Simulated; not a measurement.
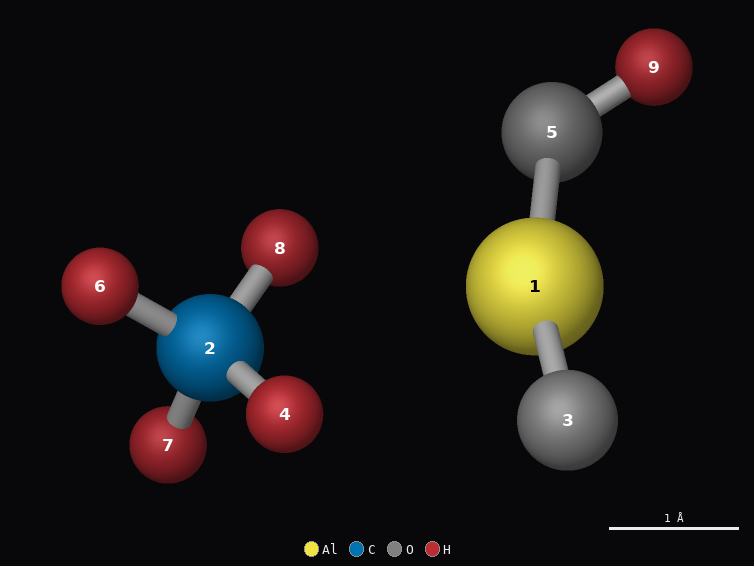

Atoms carry their numbers in the input. The computed structure is the end point of a PBE0-D4/def2-TZVP optimisation.

List the bonds and their lengths.

```csv
bond,length (Å)
Al1–O3,1.599
Al1–O5,1.685
C2–H4,1.103
C2–H6,1.089
C2–H7,1.089
C2–H8,1.099
O5–H9,0.956
```

Timing: the PBE0-D4/def2-TZVP run behind this (9 atoms in its input) took 62 s of wall time on 4 threads of Arm Neoverse V2. The host was shared, so the time is rough. The program was a development build.
